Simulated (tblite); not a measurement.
**Geometry relaxation, with input and output: C6H7FSi (part 1 of 4)**

System: C6H7FSi, SMILES FC[SiH2]C#CC1=CC1.
Method: GFN2-xTB geometry optimisation, gas phase (tblite 0.8.0).

It belongs to a series of runs on one base structure; here: constitutional isomer.

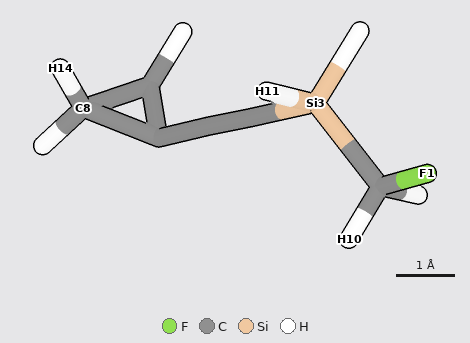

*The structure as given in the input (stick view, seen at a tilt; atoms are numbered from 1 in the order of the input).*

**Input file**
```
{"job": {"kind": "relax", "xc": "GFN2-xTB", "basis": "xTB"}, "charge": 0, "multiplicity": 1}
F      4.409400     0.135400     0.744500
C      3.206400     0.450800     0.143800
Si     1.852500    -0.479900     0.986900
C      0.175900    -0.087300     0.205200
C     -0.888600     0.152400    -0.275900
C     -2.138500     0.444700    -0.874100
C     -3.199100     0.803400    -0.159100
C     -3.296700    -0.381300    -0.951400
H      3.082600     1.525700     0.231500
H      3.290500     0.184300    -0.900700
H      2.072200    -1.945400     0.895800
H      1.778300    -0.133700     2.431300
H     -3.181900     0.983000     0.918400
H     -3.280900    -1.334900    -0.442200
H     -3.886400    -0.309200    -1.860900
```

The first line tells a small driver script what to run in tblite; the rest is the geometry in Å.

Run on 1 CPU thread, shared host.

Command:
```bash
OMP_NUM_THREADS=1 python <driver script> task.json out
```

**What the program printed**
```
step      E/eV     max force
  0    -616.32297    4.570
  1    -616.38614    7.705
  2    -616.79037    1.846
  3    -616.88978    2.603
  4    -617.02780    1.242
  5    -617.25200    0.974
  6    -617.34734    0.813
  7    -617.41264    0.692
  8    -617.47014    0.693
  9    -617.52268    0.671
 10    -617.57950    0.673
 11    -617.62157    0.594
 12    -617.64864    0.554
 13    -617.67043    0.572
 14    -617.69321    0.530
 15    -617.71205    0.687
 16    -617.72302    0.457
 17    -617.73687    0.315
 18    -617.75128    0.427
 19    -617.77050    0.401
 20    -617.78946    0.380
 21    -617.80405    0.298
 22    -617.81666    0.312
 23    -617.83082    0.503
 24    -617.84144    0.253
 25    -617.85216    0.272
 26    -617.86189    0.253
 27    -617.87240    0.218
 28    -617.87886    0.187
 29    -617.88229    0.145
 30    -617.88545    0.160
 31    -617.89023    0.239
 32    -617.89699    0.278
 33    -617.90399    0.255
 34    -617.90821    0.156
 35    -617.91061    0.124
 36    -617.91216    0.107
 37    -617.91344    0.104
 38    -617.91460    0.080
 39    -617.91585    0.134
 40    -617.91744    0.209
 41    -617.91939    0.258
 42    -617.92140    0.212
 43    -617.92320    0.125
 44    -617.92482    0.164
 45    -617.92641    0.151
 46    -617.92792    0.189
 47    -617.92933    0.169
 48    -617.93070    0.106
 49    -617.93214    0.116
 50    -617.93365    0.119
 51    -617.93519    0.110
 52    -617.93663    0.125
 53    -617.93793    0.099
 54    -617.93909    0.126
 55    -617.94025    0.125
 56    -617.94169    0.124
 57    -617.94373    0.137
 58    -617.94616    0.126
 59    -617.94817    0.151
 60    -617.94930    0.098
 61    -617.95025    0.090
 62    -617.95118    0.089
 63    -617.95252    0.138
 64    -617.95385    0.106
 65    -617.95513    0.085
 66    -617.95622    0.081
 67    -617.95713    0.084
 68    -617.95774    0.107
 69    -617.95817    0.061
 70    -617.95853    0.061
 71    -617.95884    0.048
 72    -617.95910    0.039
 73    -617.95930    0.040
 74    -617.95944    0.037
 75    -617.95958    0.031
 76    -617.95973    0.033
 77    -617.95990    0.036
 78    -617.96008    0.036
 79    -617.96025    0.031
 80    -617.96038    0.025
 81    -617.96048    0.018
 82    -617.96055    0.019
 83    -617.96063    0.018
 84    -617.96072    0.021
 85    -617.96080    0.022
 86    -617.96088    0.019
 87    -617.96096    0.020
 88    -617.96108    0.025
 89    -617.96125    0.034
 90    -617.96146    0.030
 91    -617.96164    0.030
 92    -617.96178    0.029
 93    -617.96191    0.029
 94    -617.96207    0.029
 95    -617.96224    0.027
 96    -617.96236    0.027
 97    -617.96244    0.026
 98    -617.96252    0.025
 99    -617.96262    0.023
100    -617.96271    0.024
101    -617.96276    0.011
102    -617.96277    0.008
```

**Trajectory as extended XYZ (Å, eV, eV/Å), 54 of the 103 frames kept, from step=0 to step=102**
```
15
Properties=species:S:1:pos:R:3:forces:R:3 step=0 energy=-616.32297
F     4.4094    0.1354    0.7445    0.1250   0.0450  -0.0500
C     3.2064    0.4508    0.1438    0.6960   0.5020  -0.2730
Si    1.8525   -0.4799    0.9869   -2.2330  -1.1400   0.9890
C     0.1759   -0.0873    0.2052    2.9330  -0.5080   1.1160
C    -0.8886    0.1524   -0.2759   -1.9480   1.1730  -2.4290
C    -2.1385    0.4447   -0.8741    4.3220   0.0560   1.4850
C    -3.1991    0.8034   -0.1591   -0.3460   1.7310   3.2360
C    -3.2967   -0.3813   -0.9514   -2.6560  -2.2690  -2.0830
H     3.0826    1.5257    0.2315    0.0910   0.2800  -0.0740
H     3.2905    0.1843   -0.9007    0.1690   0.0160  -0.3960
H     2.0722   -1.9454    0.8958    0.0170   0.3150  -0.1070
H     1.7783   -0.1337    2.4313    0.0830   0.0520  -0.3350
H    -3.1819    0.9830    0.9184   -0.8670   0.6520  -0.8830
H    -3.2809   -1.3349   -0.4422   -0.2890  -0.4810  -0.1990
H    -3.8864   -0.3092   -1.8609   -0.0960  -0.4240   0.0040
15
Properties=species:S:1:pos:R:3:forces:R:3 step=2 energy=-616.79037
F     4.4128    0.1366    0.7434    0.1260   0.0490  -0.0380
C     3.2177    0.4589    0.1396   -0.3340  -0.1990   0.1220
Si    1.8100   -0.5046    1.0095   -0.3820  -0.1990   0.1780
C     0.1956   -0.0873    0.2074    1.4530  -0.2270   0.4670
C    -0.8655    0.1643   -0.3025   -0.1040   0.5870  -1.2940
C    -2.0936    0.4456   -0.8385   -0.9840  -0.5350   1.4680
C    -3.1932    0.8214   -0.1209    0.9950  -1.0230  -0.8110
C    -3.3359   -0.4079   -0.9784    0.6340   1.0160   0.6940
H     3.0850    1.5329    0.2297    0.1030   0.2130  -0.0560
H     3.2948    0.1849   -0.9098    0.1430   0.0570  -0.1630
H     2.0727   -1.9393    0.8932    0.0110  -0.0460  -0.0880
H     1.7802   -0.1322    2.4248    0.0070   0.0930   0.0420
H    -3.2028    1.0007    0.9121   -0.8080   0.7830   0.4910
H    -3.2888   -1.3480   -0.4476   -0.3890  -0.3680  -0.3140
H    -3.8934   -0.3180   -1.8688   -0.4700  -0.2020  -0.6960
15
Properties=species:S:1:pos:R:3:forces:R:3 step=4 energy=-617.02780
F     4.4172    0.1389    0.7412   -0.1100   0.0570  -0.0910
C     3.2087    0.4541    0.1428   -0.1450  -0.0350   0.0210
Si    1.7925   -0.5187    1.0235    0.4260   0.0110   0.0470
C     0.2168   -0.0864    0.2064    0.5750  -0.0260   0.0340
C    -0.8260    0.1804   -0.3405    0.0220   0.3660  -0.9210
C    -2.0978    0.4233   -0.7880    0.8900  -0.5120   0.3410
C    -3.1736    0.8025   -0.1157   -0.2980   0.1950   1.1900
C    -3.3328   -0.3902   -0.9703   -0.4040  -0.5330  -0.4540
H     3.0894    1.5411    0.2272    0.0570  -0.1300  -0.0400
H     3.3009    0.1874   -0.9169    0.0380   0.0720   0.1260
H     2.0733   -1.9402    0.8893    0.0090  -0.2000  -0.0640
H     1.7809   -0.1283    2.4255   -0.0300   0.0980   0.1940
H    -3.2394    1.0342    0.9216   -0.8150   0.6570  -0.1450
H    -3.3058   -1.3625   -0.4619   -0.3970   0.0660  -0.4340
H    -3.9086   -0.3277   -1.8912    0.1800  -0.0860   0.1970
15
Properties=species:S:1:pos:R:3:forces:R:3 step=6 energy=-617.34734
F     4.4151    0.1471    0.7306   -0.1160  -0.0050  -0.0070
C     3.1902    0.4474    0.1473    0.3080   0.1380  -0.0930
Si    1.7976   -0.5450    1.0553    0.7070   0.2990  -0.2680
C     0.2651   -0.0775    0.1887    0.3030   0.0590  -0.2020
C    -0.7148    0.2250   -0.4567   -0.6030  -0.1050  -0.0250
C    -2.0665    0.3526   -0.6724   -0.4210   0.0550  -0.1180
C    -3.1492    0.7689   -0.0375    0.2560  -0.5940   0.0230
C    -3.3513   -0.3927   -0.9793    0.2930  -0.0540   0.2980
H     3.0999    1.5433    0.2200   -0.1310  -0.2780   0.0310
H     3.3126    0.1967   -0.9183   -0.1720  -0.0120   0.2410
H     2.0755   -1.9580    0.8777    0.0240  -0.2660   0.0170
H     1.7801   -0.1138    2.4421   -0.0470   0.0320   0.2230
H    -3.3699    1.1467    0.9331   -0.5380   0.3260  -0.3260
H    -3.3682   -1.3854   -0.5207   -0.3320   0.0250  -0.2120
H    -3.9207   -0.3474   -1.9166    0.4690   0.3820   0.4170
15
Properties=species:S:1:pos:R:3:forces:R:3 step=8 energy=-617.47014
F     4.4111    0.1495    0.7274    0.3440  -0.0270   0.1080
C     3.1999    0.4509    0.1452    0.1880  -0.0150   0.0430
Si    1.8416   -0.5363    1.0498   -0.3670  -0.0290  -0.0910
C     0.2886   -0.0666    0.1608    0.2480   0.0840  -0.2960
C    -0.6990    0.2296   -0.4906   -0.0510  -0.3640   0.5880
C    -2.0651    0.3271   -0.6436   -0.0600   0.2040  -0.0330
C    -3.1371    0.7270    0.0069   -0.0010  -0.1630   0.1090
C    -3.3427   -0.3996   -0.9667    0.0340  -0.0390   0.1920
H     3.0952    1.5303    0.2195   -0.1170   0.1980   0.0490
H     3.3065    0.1987   -0.9068   -0.0690  -0.0920  -0.2040
H     2.0778   -1.9789    0.8751    0.0170   0.1440   0.0680
H     1.7770   -0.1073    2.4598    0.0170  -0.0830  -0.1940
H    -3.4514    1.2070    0.9104   -0.2650   0.0510  -0.4930
H    -3.4118   -1.3947   -0.5541   -0.1630  -0.3560   0.0870
H    -3.8951   -0.3286   -1.8999    0.2440   0.4880   0.0690
15
Properties=species:S:1:pos:R:3:forces:R:3 step=10 energy=-617.57950
F     4.4317    0.1501    0.7319    0.3290   0.0900  -0.0370
C     3.2257    0.4546    0.1451   -0.0820  -0.1050   0.0890
Si    1.8624   -0.5276    1.0352   -0.4670  -0.2710   0.1710
C     0.3299   -0.0523    0.1157    0.0280   0.0430  -0.2370
C    -0.7078    0.2037   -0.4702    0.2390  -0.2200   0.5110
C    -2.0693    0.3242   -0.6302    0.4730  -0.0980   0.2680
C    -3.1309    0.6799    0.0489   -0.4480   0.4190   0.2770
C    -3.3323   -0.4152   -0.9403   -0.2770  -0.2150  -0.0950
H     3.0819    1.5293    0.2236    0.0890   0.1950   0.0260
H     3.2948    0.1932   -0.9080    0.1390  -0.0290  -0.1730
H     2.0811   -1.9865    0.8791    0.0080   0.3280   0.0640
H     1.7753   -0.1091    2.4601    0.0310  -0.1120  -0.3900
H    -3.5379    1.2582    0.8520   -0.0520  -0.1010  -0.3760
H    -3.4596   -1.4249   -0.5752    0.0480  -0.2270   0.1150
H    -3.8494   -0.2698   -1.8746   -0.0580   0.3040  -0.2110
15
Properties=species:S:1:pos:R:3:forces:R:3 step=12 energy=-617.64864
F     4.4606    0.1571    0.7303   -0.0270   0.1630  -0.1940
C     3.2400    0.4525    0.1491   -0.1000  -0.0580   0.0380
Si    1.8564   -0.5347    1.0330    0.1360  -0.0190  -0.0120
C     0.3706   -0.0425    0.0753    0.0380  -0.0400  -0.0700
C    -0.7099    0.1763   -0.4324   -0.0930  -0.0070   0.2140
C    -2.0658    0.3158   -0.5956    0.0330  -0.3590   0.4210
C    -3.1397    0.6603    0.0759   -0.2920   0.1920  -0.1260
C    -3.3358   -0.4310   -0.9241   -0.0990   0.0660  -0.1290
H     3.0792    1.5350    0.2278    0.1960  -0.1200   0.0090
H     3.2954    0.1888   -0.9141    0.1950   0.0530   0.1350
H     2.0841   -1.9759    0.8853    0.0210   0.0390   0.0260
H     1.7751   -0.1160    2.4403   -0.0280  -0.0320  -0.1180
H    -3.6037    1.2909    0.7952   -0.0330  -0.0320  -0.1050
H    -3.4907   -1.4559   -0.5855    0.1130   0.1660  -0.0140
H    -3.8202   -0.2128   -1.8674   -0.0600  -0.0130  -0.0730
15
Properties=species:S:1:pos:R:3:forces:R:3 step=13 energy=-617.67043
F     4.4707    0.1642    0.7244   -0.0970   0.1330  -0.1740
C     3.2415    0.4498    0.1519    0.0160   0.0070  -0.0150
Si    1.8557   -0.5389    1.0330    0.2730   0.1080  -0.1450
C     0.3866   -0.0403    0.0594    0.0530  -0.0630  -0.0170
C    -0.7103    0.1669   -0.4143   -0.1570   0.0100   0.1690
C    -2.0642    0.3025   -0.5694   -0.3020  -0.3050   0.3780
C    -3.1498    0.6586    0.0813   -0.0960  -0.0080  -0.3000
C    -3.3401   -0.4339   -0.9219    0.0100   0.1510  -0.0720
H     3.0839    1.5346    0.2294    0.1600  -0.1700   0.0090
H     3.3014    0.1888   -0.9134    0.1550   0.0540   0.1720
H     2.0856   -1.9704    0.8881    0.0390  -0.1380   0.0070
H     1.7744   -0.1193    2.4295   -0.0520   0.0190   0.0600
H    -3.6283    1.3023    0.7733   -0.0680   0.0380   0.0140
H    -3.4987   -1.4632   -0.5896    0.0750   0.2830  -0.0590
H    -3.8128   -0.1938   -1.8685   -0.0090  -0.1180  -0.0270
15
Properties=species:S:1:pos:R:3:forces:R:3 step=15 energy=-617.71205
F     4.4897    0.1859    0.7037    0.0470  -0.0230   0.0380
C     3.2484    0.4452    0.1561    0.2690   0.1250  -0.1140
Si    1.8675   -0.5412    1.0226    0.2270   0.1190  -0.1780
C     0.4183   -0.0393    0.0237   -0.2780  -0.0410  -0.0240
C    -0.7211    0.1447   -0.3583    0.1650  -0.0820   0.2300
C    -2.0725    0.2586   -0.4974   -0.5800   0.0660   0.1610
C    -3.1844    0.6611    0.0816    0.3300  -0.4050  -0.4460
C    -3.3503   -0.4333   -0.9232    0.0840   0.2090   0.0070
H     3.1025    1.5267    0.2337   -0.0030   0.0010   0.0030
H     3.3233    0.1911   -0.9048    0.0360   0.0070  -0.0270
H     2.0919   -1.9676    0.8946    0.0660  -0.2880  -0.0250
H     1.7696   -0.1252    2.4103   -0.0690   0.0790   0.2250
H    -3.6798    1.3237    0.7240   -0.2560   0.2920   0.3220
H    -3.5104   -1.4610   -0.5998   -0.1310   0.1990  -0.0700
H    -3.7970   -0.1614   -1.8736    0.0940  -0.2570  -0.1000
15
Properties=species:S:1:pos:R:3:forces:R:3 step=17 energy=-617.73687
F     4.5004    0.1954    0.6952    0.2170  -0.0800   0.1380
C     3.2612    0.4477    0.1535    0.2070   0.0760  -0.0780
Si    1.8825   -0.5382    1.0113    0.0070  -0.0490  -0.0030
C     0.4245   -0.0423    0.0099    0.0660  -0.1190   0.1730
C    -0.7272    0.1345   -0.3281   -0.2150  -0.0670   0.1330
C    -2.0843    0.2361   -0.4585    0.0600   0.1680  -0.0960
C    -3.2009    0.6590    0.0783   -0.1310   0.0740   0.1170
C    -3.3543   -0.4273   -0.9273   -0.0090   0.0110  -0.0300
H     3.1121    1.5234    0.2354   -0.0430   0.1680  -0.0150
H     3.3363    0.1930   -0.9021    0.0290  -0.0050  -0.2000
H     2.0976   -1.9782    0.8963    0.0510  -0.0730  -0.0220
H     1.7643   -0.1244    2.4104   -0.0360   0.0270   0.0110
H    -3.7087    1.3391    0.7086   -0.0890   0.0520   0.1170
H    -3.5209   -1.4492   -0.6082   -0.2350  -0.0010  -0.0160
H    -3.7869   -0.1605   -1.8816    0.1200  -0.1820  -0.2280
15
Properties=species:S:1:pos:R:3:forces:R:3 step=19 energy=-617.77050
F     4.5259    0.1965    0.6995    0.0460   0.0220  -0.0170
C     3.2917    0.4577    0.1432   -0.1150  -0.0830   0.0460
Si    1.8983   -0.5366    0.9976    0.0040  -0.1370   0.1510
C     0.4151   -0.0572    0.0171    0.0090  -0.1080   0.2000
C    -0.7514    0.1152   -0.2749    0.0530  -0.0240   0.0350
C    -2.1016    0.2397   -0.4430    0.1520   0.1520   0.0410
C    -3.2278    0.6699    0.0694    0.0630  -0.0290  -0.0390
C    -3.3579   -0.4181   -0.9364   -0.1570  -0.0640  -0.0670
H     3.1182    1.5331    0.2358    0.1120   0.0210  -0.0610
H     3.3513    0.1946   -0.9155    0.1420   0.0870  -0.0430
H     2.1073   -1.9931    0.8964    0.0400   0.1930  -0.0230
H     1.7563   -0.1224    2.4106    0.0300  -0.0370  -0.2410
H    -3.7210    1.3407    0.7103   -0.2660   0.2070   0.2180
H    -3.5410   -1.4310   -0.6099   -0.2350  -0.1570   0.0360
H    -3.7678   -0.1811   -1.9070    0.1210  -0.0430  -0.2340
15
Properties=species:S:1:pos:R:3:forces:R:3 step=21 energy=-617.80405
F     4.5674    0.2080    0.6952   -0.1940   0.0650  -0.1210
C     3.3273    0.4641    0.1343   -0.2040  -0.1160   0.0680
Si    1.9224   -0.5447    0.9860    0.0170  -0.0060   0.0150
C     0.4162   -0.0806    0.0219   -0.0460  -0.1130   0.2720
C    -0.7695    0.0842   -0.1951   -0.0820   0.0510  -0.0580
C    -2.1212    0.2300   -0.3812   -0.0680   0.0190  -0.0120
C    -3.2698    0.6814    0.0685    0.1240  -0.0140  -0.0970
C    -3.3729   -0.4077   -0.9480    0.0000  -0.0230   0.0770
H     3.1399    1.5428    0.2334    0.1750  -0.1720  -0.0780
H     3.3877    0.2038   -0.9311    0.1540   0.1330   0.1540
H     2.1253   -2.0027    0.8963    0.0690   0.2050  -0.0360
H     1.7463   -0.1223    2.3920    0.0830  -0.0340  -0.2170
H    -3.7816    1.3671    0.6969   -0.0890  -0.0490  -0.0440
H    -3.5944   -1.4180   -0.6215   -0.1790  -0.0190   0.0120
H    -3.7275   -0.1975   -1.9544    0.2400   0.0750   0.0640
```

The GFN2-xTB geometry optimisation behind this (15 atoms in its input) took 1.1 s (wall time) on one thread of Arm Neoverse N1, with a peak memory of 0.18 GiB. The machine was shared with other jobs.
